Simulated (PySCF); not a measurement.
**CH3FOS (SMILES O=[SH]CF), step by step**

We compute an energy scan (MP2/6-311G), then the energy along one coordinate (wB97X/3-21G) of CH3FOS. The job is set up through a Python script.

Program for the calculation: PySCF 2.14.0.

## Step 1: The molecule

CH3FOS: 7 atoms, total charge 0, spin state singlet. SMILES: `O=[SH]CF`. The shape is that of a GFN2-xTB optimisation.

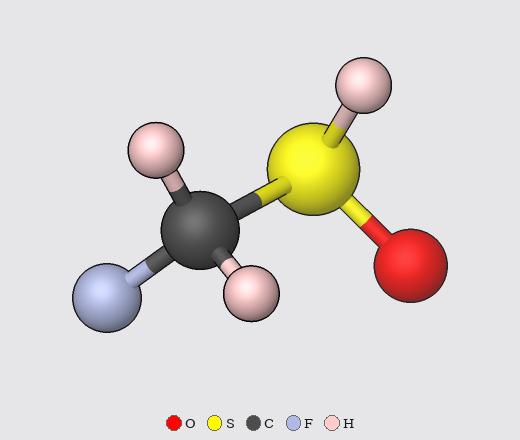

Viewed from a chosen angle; oxygen red, sulfur yellow, carbon dark grey, fluorine light blue, hydrogen pink.

## Step 2: The energy along one coordinate at MP2/6-311G (max memory mb 1860) (run 1)

Contents of input.py:

```python
import numpy
from pyscf import gto, scf, mp
from scipy.spatial.transform import Rotation

mol = gto.M(
    atom='''
O     -1.695160    -0.503800    -1.016040
S     -1.156090     0.355800     0.022880
C      0.623450    -0.196970     0.316460
F      0.628630    -1.156330     1.278890
H     -0.634220     1.482230    -0.676970
H      1.021130    -0.628730    -0.604340
H      1.212260     0.647790     0.679130
''',
    spin=0,
    max_memory=1860,
    verbose=3,
    basis='6-311g',
)

x0 = mol.atom_coords(unit='angstrom')
axis = x0[1] - x0[2]
r0 = -89.863  # dihedral 4-3-2-1 of the start, degrees
axis /= numpy.linalg.norm(axis)
dm = None
scan, good = [], []
for r in [0, 30, 60, 90, 120, 150, 180]:
    xyz = x0.copy()
    xyz[[0, 1, 4]] = Rotation.from_rotvec(axis * numpy.radians(r - r0)).apply(x0[[0, 1, 4]] - x0[1]) + x0[1]
    mol.set_geom_(xyz, unit='angstrom')
    mf = scf.RHF(mol)
    mf.kernel(dm0=dm)
    dm = mf.make_rdm1()
    pt = mp.MP2(mf).run()
    e_final = pt.e_tot
    scan.append((r, e_final))
    good.append(mf.converged)
    print('dihedral = %.1f deg   E = %.8f Eh   converged: %s' % (r, e_final, good[-1]))

e0 = min(e for r, e in scan)
print('angle   E - Emin (kcal/mol)')
for r, e in scan:
    print('%6.3f %10.3f' % (r, (e - e0) * 627.5095))
```

Command:

```sh
OMP_NUM_THREADS=1 python input.py
```

What it wrote:

```text
converged SCF energy = -611.196778467491
E(RMP2) = -611.804927105277  E_corr = -0.608148637786587
E(SCS-RMP2) = -611.800092906326  E_corr = -0.603314438835237
dihedral = 0.0 deg   E = -611.80492711 Eh   converged: True
converged SCF energy = -611.202518969968
E(RMP2) = -611.810421687643  E_corr = -0.607902717675725
E(SCS-RMP2) = -611.805487171959  E_corr = -0.602968201991923
dihedral = 30.0 deg   E = -611.81042169 Eh   converged: True
converged SCF energy = -611.206129378341
E(RMP2) = -611.812631608929  E_corr = -0.60650223058847
E(SCS-RMP2) = -611.807797475855  E_corr = -0.601668097514648
dihedral = 60.0 deg   E = -611.81263161 Eh   converged: True
converged SCF energy = -611.205727717456
E(RMP2) = -611.811118849194  E_corr = -0.605391131738215
E(SCS-RMP2) = -611.806392783606  E_corr = -0.600665066150235
dihedral = 90.0 deg   E = -611.81111885 Eh   converged: True
converged SCF energy = -611.207022182511
E(RMP2) = -611.812321225603  E_corr = -0.605299043092435
E(SCS-RMP2) = -611.807617989054  E_corr = -0.600595806543149
dihedral = 120.0 deg   E = -611.81232123 Eh   converged: True
converged SCF energy = -611.209639763634
E(RMP2) = -611.815353086716  E_corr = -0.605713323081152
E(SCS-RMP2) = -611.810653405853  E_corr = -0.601013642218885
dihedral = 150.0 deg   E = -611.81535309 Eh   converged: True
converged SCF energy = -611.208374553544
E(RMP2) = -611.814216020341  E_corr = -0.60584146679677
E(SCS-RMP2) = -611.809566109939  E_corr = -0.601191556394862
dihedral = 180.0 deg   E = -611.81421602 Eh   converged: True
angle   E - Emin (kcal/mol)
 0.000      6.542
30.000      3.094
60.000      1.708
90.000      2.657
120.000      1.903
150.000      0.000
180.000      0.714
```

It took 8.7 s on 1 thread of Intel Xeon at 2.50GHz (Skylake/Cascade Lake), shared host; peak memory 0.21 GiB.

The scan, from its lowest point:

```csv
F4–C3–S2–O1 (°),energy (kJ/mol)
0.000,27.4
30.000,12.9
60.000,7.1
90.000,11.1
120.000,8.0
150.000,0.0
180.000,3.0
```

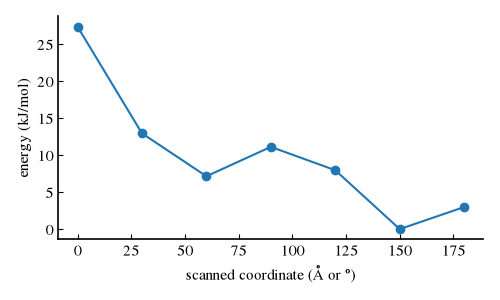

Energy along the scan.

## Step 3: An energy scan at wB97X/3-21G (sfX2C, density fitting with cc-pvdz-jkfit, max memory mb 1860) (run 2)

Contents of start.xyz:

```xyz
7
CH3FOS
O     -1.695160    -0.503800    -1.016040
S     -1.156090     0.355800     0.022880
C      0.623450    -0.196970     0.316460
F      0.628630    -1.156330     1.278890
H     -0.634220     1.482230    -0.676970
H      1.021130    -0.628730    -0.604340
H      1.212260     0.647790     0.679130
```

Contents of input.py:

```python
import numpy
from pyscf import gto, dft
from scipy.spatial.transform import Rotation

mol = gto.M(
    atom='start.xyz',
    max_memory=1860,
    basis='3-21g',
    verbose=3,
    cart=True,
)

x0 = mol.atom_coords(unit='angstrom')
axis = x0[1] - x0[2]
r0 = -89.863  # dihedral 4-3-2-1 of the start, degrees
axis /= numpy.linalg.norm(axis)
dm = None
scan, good = [], []
for r in [0, 30, 60, 90, 120, 150, 180, 210, 240, 270, 300, 330]:
    xyz = x0.copy()
    xyz[[0, 1, 4]] = Rotation.from_rotvec(axis * numpy.radians(r - r0)).apply(x0[[0, 1, 4]] - x0[1]) + x0[1]
    mol.set_geom_(xyz, unit='angstrom')
    myscf = dft.RKS(mol, xc='wb97x')
    myscf = myscf.x2c()
    myscf = myscf.density_fit(auxbasis='cc-pvdz-jkfit')
    myscf.kernel(dm0=dm)
    dm = myscf.make_rdm1()
    energy = myscf.e_tot
    scan.append((r, energy))
    good.append(myscf.converged)
    print('dihedral = %.1f deg   E = %.8f Eh   converged: %s' % (r, energy, good[-1]))

e0 = min(e for r, e in scan)
print('angle   E - Emin (kcal/mol)')
for r, e in scan:
    print('%6.3f %10.3f' % (r, (e - e0) * 627.5095))
```

Command:

```sh
OMP_NUM_THREADS=1 python input.py
```

What it wrote:

```text
converged SCF energy = -610.809359427804
dihedral = 0.0 deg   E = -610.80935943 Eh   converged: True
converged SCF energy = -610.813457494275
dihedral = 30.0 deg   E = -610.81345749 Eh   converged: True
converged SCF energy = -610.815690160012
dihedral = 60.0 deg   E = -610.81569016 Eh   converged: True
converged SCF energy = -610.815664543285
dihedral = 90.0 deg   E = -610.81566454 Eh   converged: True
converged SCF energy = -610.817372222025
dihedral = 120.0 deg   E = -610.81737222 Eh   converged: True
converged SCF energy = -610.819188011901
dihedral = 150.0 deg   E = -610.81918801 Eh   converged: True
converged SCF energy = -610.817661062158
dihedral = 180.0 deg   E = -610.81766106 Eh   converged: True
converged SCF energy = -610.815374270511
dihedral = 210.0 deg   E = -610.81537427 Eh   converged: True
converged SCF energy = -610.815906088741
dihedral = 240.0 deg   E = -610.81590609 Eh   converged: True
converged SCF energy = -610.816911596865
dihedral = 270.0 deg   E = -610.81691160 Eh   converged: True
converged SCF energy = -610.813537904312
dihedral = 300.0 deg   E = -610.81353790 Eh   converged: True
converged SCF energy = -610.808813797109
dihedral = 330.0 deg   E = -610.80881380 Eh   converged: True
angle   E - Emin (kcal/mol)
 0.000      6.168
30.000      3.596
60.000      2.195
90.000      2.211
120.000      1.139
150.000      0.000
180.000      0.958
210.000      2.393
240.000      2.059
270.000      1.428
300.000      3.545
330.000      6.510
```

It took 79 s on 1 thread of Intel Xeon at 2.50GHz (Skylake/Cascade Lake), shared host; peak memory 0.26 GiB.

The scan, from its lowest point:

```csv
F4–C3–S2–O1 (°),energy (kJ/mol)
0.000,25.8
30.000,15.0
60.000,9.2
90.000,9.3
120.000,4.8
150.000,0.0
180.000,4.0
210.000,10.0
240.000,8.6
270.000,6.0
300.000,14.8
330.000,27.2
```

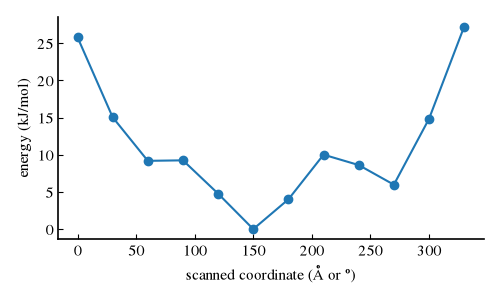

Energy along the scan.
